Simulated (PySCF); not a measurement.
## NMR shielding calculation of C7H18SSi

The run: NMR shielding calculation of C7H18SSi, SMILES CCCCS[Si](C)(C)C. Method and program: GIAO wB97X-D/pcSseg-1 NMR shielding, non-relativistic, IEF-PCM chloroform (PySCF 2.14.0).

The geometry comes from this level: PBE0-D3(BJ)/def2-SVP. It belongs to a series of runs on one base structure; here: solvent chloroform. Figures and captions count atoms from 1; the log counts them from 0 in places.

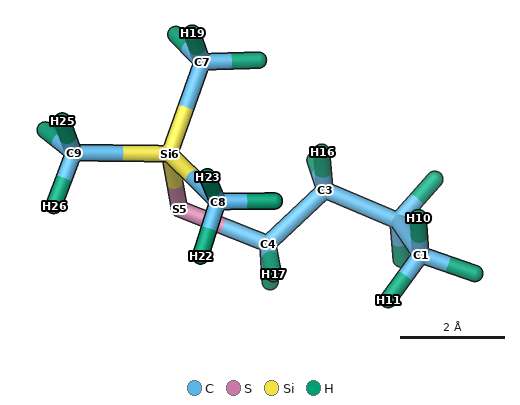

**Figure 1.** The structure (stick view, seen at a tilt; atoms are numbered from 1 in the order of the input).

### Input file
```
{"job": {"kind": "nmr", "xc": "wB97X-D", "basis": "pcSseg-1", "solvent": "chloroform", "pop": false}, "charge": 0, "multiplicity": 1}
C      3.254692    -0.852209     0.236861
C      2.917448     0.456281     0.937723
C      1.452111     0.870637     0.827124
C      1.018199     1.216773    -0.587615
S     -0.695953     1.838154    -0.728962
Si    -1.885858     0.066687    -0.374976
C     -2.212465    -0.199790     1.458003
C     -1.027061    -1.435964    -1.108660
C     -3.509470     0.407880    -1.251574
H      2.631352    -1.678077     0.617959
H      3.094427    -0.793841    -0.850983
H      4.306991    -1.132797     0.395382
H      3.174775     0.370883     2.006857
H      3.555200     1.266567     0.541127
H      1.255963     1.741546     1.473442
H      0.815644     0.056411     1.216554
H      1.141665     0.364737    -1.272273
H      1.640893     2.033766    -0.986368
H     -2.897755    -1.049749     1.612456
H     -1.283270    -0.408376     2.009507
H     -2.671254     0.697602     1.900643
H     -0.793992    -1.273760    -2.172412
H     -1.690040    -2.313476    -1.034642
H     -0.091406    -1.680066    -0.582484
H     -4.235758    -0.396118    -1.050072
H     -3.363833     0.484946    -2.339394
H     -3.950557     1.354017    -0.899948
```

The first line tells a small driver script what to run in PySCF; the rest is the geometry in Å.

Machine: 1 CPU thread, shared host.

Command:
```bash
OMP_NUM_THREADS=1 python <driver script> task.json out
```

### The program's output
```
coarse grid: 22016 points
cycle   1  E = -965.0716596096  dE =  6.910e-01  |g| = 4.088e-01  |ddm| = 4.367e+00
cycle   2  E = -965.1031656852  dE = -3.151e-02  |g| = 2.743e-01  |ddm| = 6.598e-01
cycle   3  E = -965.1205426253  dE = -1.738e-02  |g| = 3.097e-02  |ddm| = 2.370e-01
cycle   4  E = -965.1208186387  dE = -2.760e-04  |g| = 1.399e-02  |ddm| = 5.341e-02
cycle   5  E = -965.1208701726  dE = -5.153e-05  |g| = 3.230e-03  |ddm| = 1.795e-02
cycle   6  E = -965.1208735673  dE = -3.395e-06  |g| = 7.657e-04  |ddm| = 5.771e-03
final grid: 198824 points
cycle   7  E = -965.1864896832  dE = -2.939e-04  |g| = 5.983e-03  |ddm| = 5.259e-02
cycle   8  E = -965.1864962366  dE = -6.553e-06  |g| = 3.887e-03  |ddm| = 1.044e-02
cycle   9  E = -965.1864994085  dE = -3.172e-06  |g| = 6.133e-04  |ddm| = 3.436e-03
cycle  10  E = -965.1864995684  dE = -1.599e-07  |g| = 2.209e-04  |ddm| = 1.463e-03
cycle  11  E = -965.1864995823  dE = -1.387e-08  |g| = 6.507e-05  |ddm| = 3.941e-04
cycle  12  E = -965.1864995838  dE = -1.465e-09  |g| = 1.760e-05  |ddm| = 1.246e-04
cycle  13  E = -965.1864995839  dE = -1.342e-10  |g| = 4.549e-06  |ddm| = 5.214e-05
```

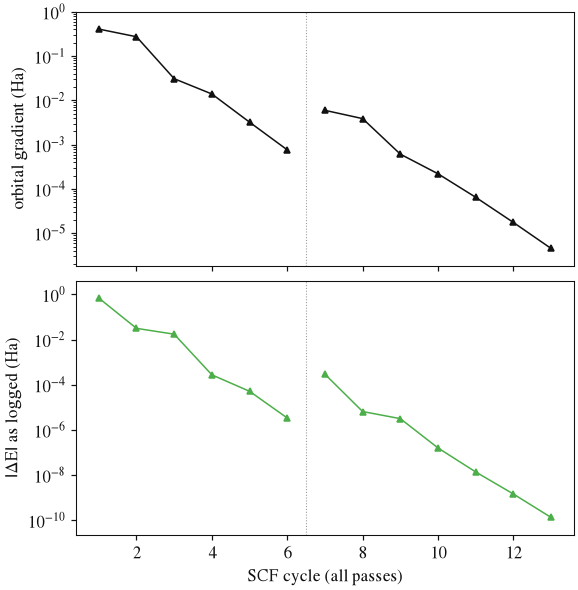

**Figure 2.** Convergence of the self-consistent field: orbital gradient and size of the energy change against the SCF cycle. The dotted line marks the change from a coarse to the final integration grid. The first 6 cycles use a coarse grid, the final grid takes over at cycle 7, and the field converges after 13 cycles in all.

```
converged SCF energy = -965.1864995839

GIAO shielding tensors (ppm)
atom      isotropic    diamagn.    paramagn.     s11        s22        s33       span
  0 C      170.633     247.931     -77.298    156.189    171.401    184.307     28.118
  1 C      160.380     246.117     -85.738    153.233    155.757    172.149     18.916
  2 C      146.366     251.514    -105.148    128.853    139.602    170.643     41.790
  3 C      155.421     253.990     -98.569    132.861    159.079    174.322     41.460
  4 S      633.335    1062.144    -428.808    528.415    575.702    795.889    267.474
  5 Si     329.975     881.366    -551.391    306.126    331.560    352.238     46.112
  6 C      178.747     257.682     -78.935    171.046    176.645    188.548     17.503
  7 C      185.681     258.589     -72.909    178.926    185.097    193.019     14.093
  8 C      183.796     254.450     -70.654    175.753    184.379    191.256     15.503
  9 H       30.708      31.392      -0.683     26.454     29.847     35.825      9.371
 10 H       30.311      31.242      -0.931     25.685     30.637     34.612      8.927
 11 H       30.291      26.490       3.801     25.436     27.265     38.173     12.737
 12 H       29.933      29.240       0.693     24.449     28.465     36.887     12.438
 13 H       30.242      29.559       0.683     25.497     29.038     36.193     10.696
 14 H       29.869      33.542      -3.674     24.747     30.906     33.952      9.206
 15 H       30.136      36.425      -6.289     24.764     30.985     34.660      9.896
 16 H       28.885      36.263      -7.378     23.332     29.782     33.542     10.211
 17 H       29.393      33.332      -3.939     22.428     29.296     36.454     14.027
 18 H       31.149      30.571       0.578     26.795     28.138     38.515     11.721
 19 H       30.978      34.898      -3.920     25.991     30.600     36.345     10.354
 20 H       31.051      31.163      -0.111     27.481     28.300     37.373      9.892
 21 H       31.172      32.829      -1.657     27.503     28.308     37.704     10.201
 22 H       31.089      31.148      -0.059     26.704     28.124     38.439     11.735
 23 H       30.832      36.396      -5.563     25.407     29.938     37.152     11.745
 24 H       31.223      28.350       2.874     26.598     28.390     38.682     12.084
 25 H       31.153      29.924       1.229     26.531     29.076     37.853     11.322
 26 H       31.096      29.203       1.892     26.565     29.104     37.618     11.053
```

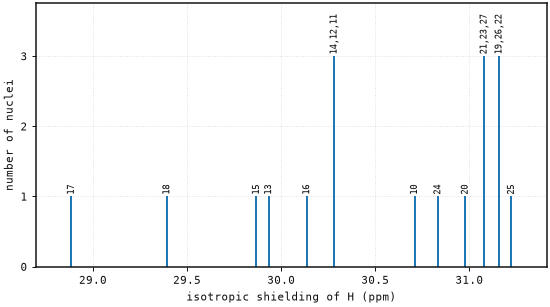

**Figure 3.** Isotropic shieldings of the hydrogen nuclei in this fixed geometry, labelled by atom number; shielding grows to the right, so chemical shift grows to the left. The least shielded is H17 (28.9 ppm), the most shielded H25 (31.2 ppm).

### Results in brief

| quantity | value |
| --- | --- |
| outcome | converged |
| total energy | −965.186500 hartree |
| HOMO | −8.48 eV |
| LUMO | 2.57 eV |
| dipole moment | 2.66 D |
| isotropic shielding, C | 146.4 to 185.7 ppm |
| isotropic shielding, S | 633.3 ppm |
| isotropic shielding, Si | 330.0 ppm |
| isotropic shielding, H | 28.9 to 31.2 ppm |
| wall time | 4.2 min |
| peak memory | 1.6 GiB |
